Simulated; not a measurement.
## Electronic structure of C$_{2}$H$_{7}$AlO$_{2}$ in real space

The calculation's input:

```
crystal:
  periodic: [false, false, false]
  atoms:
    - { symbol: C, position_ang: [-1.9958, -0.5899, 0.5397] }
    - { symbol: Al, position_ang: [-0.1268, -0.81, 0.9766] }
    - { symbol: O, position_ang: [1.1067, -0.908, -0.3969] }
    - { symbol: C, position_ang: [1.6963, 0.3788, -0.7224] }
    - { symbol: O, position_ang: [0.663, 1.0595, -1.481] }
    - { symbol: H, position_ang: [-2.1608, -0.4783, -0.5756] }
    - { symbol: H, position_ang: [0.0571, -2.13099, 1.74651] }
    - { symbol: H, position_ang: [-2.365, 0.4183, 0.9752] }
    - { symbol: H, position_ang: [0.3405, -0.8825, 2.5457] }
    - { symbol: H, position_ang: [2.5352, 0.2366, -1.3186] }
    - { symbol: H, position_ang: [1.9175, 0.9497, 0.2048] }
    - { symbol: H, position_ang: [1.0761, 1.9635, -1.642] }
basis:
  gaussian: { orbitals: cc-pVDZ }
hamiltonian:
  xc: pbe0
relax:
  f_tol: 0.02
  max_steps: 50
output:
  orbitals: {}
```

Launched as:

```sh
dft run input.yaml --threads 2 --pin off --max-ram 3072MiB --backend cpu --events-out ev --progress --plain --runs-dir out
```

The fields are those of the run's last geometry, not of the input's.

Level of theory: RKS PBE0/cc-pVDZ.

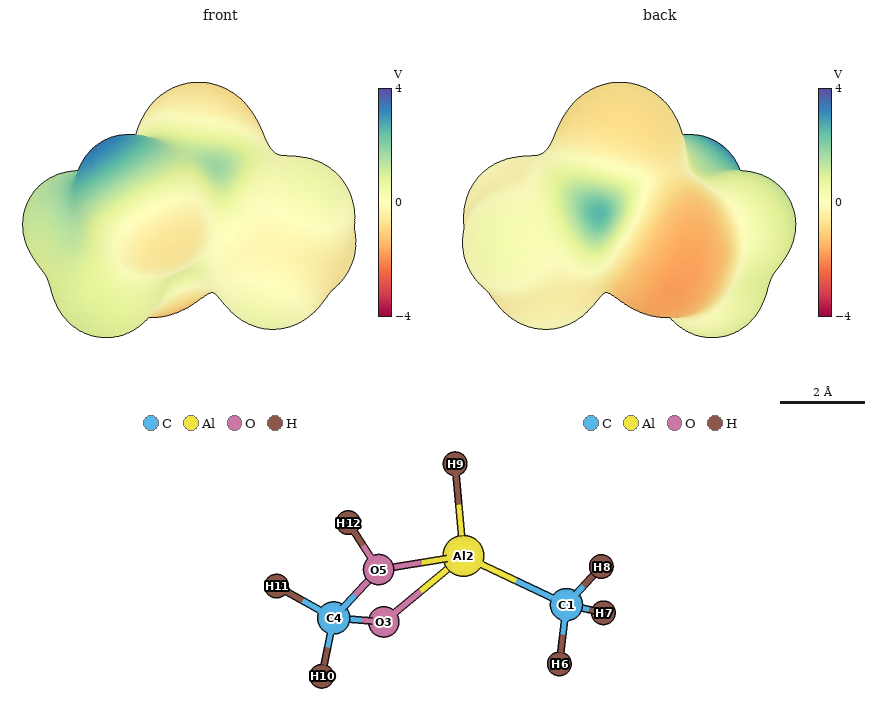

Figure 1. The molecular electrostatic potential painted on the density surface at 0.002 e/bohr³, seen from the front and from behind; red is negative and blue positive. The bare structure is drawn below in the same view.

### Where is the surface potential most negative and most positive?

The most negative region (about −1.7 V) lies over O3, the most positive (about +3.3 V) over H12. O3 is a likely acceptor of a hydrogen bond.

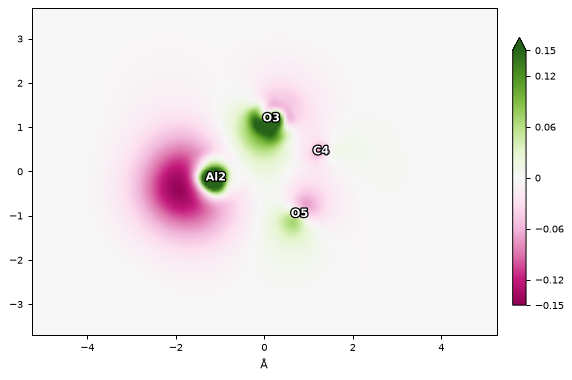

Figure 2. The HOMO−1 on the plane of atoms O3, C4 and O5 (values in Å⁻³ᐟ²; the overall sign is arbitrary).

### Where does this orbital lie, and at what energy?

It lies mainly on O3 (about 30 %), C1 (about 20 %), Al2 (about 20 %), H9 (about 5 %) and C4 (about 5 %). Its energy is −8.11 eV.

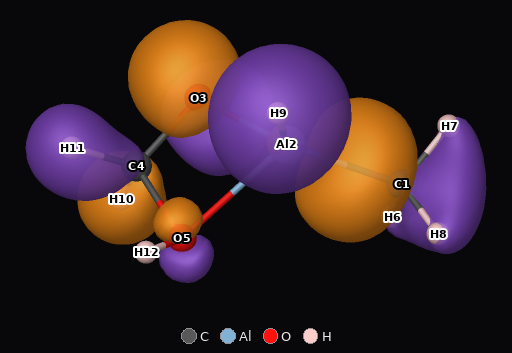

Figure 3. The HOMO at ±0.1 Å⁻³ᐟ² (orange and purple are the two phases), seen from one side.

### Where does this orbital lie, and at what energy?

By Hirshfeld shares it lies mainly on O3 (about 35 %), C1 (about 15 %), H9 (about 15 %), Al2 (about 15 %) and C4 (about 5 %). Its energy is −7.06 eV.

Timing: the PBE0/cc-pVDZ relaxation behind this (12 atoms in its input) took 95 s on 2 threads of AMD EPYC 7B13 (Zen 3), with a peak memory of 0.25 GiB. The host was shared, so the time is rough. The program was a development build.
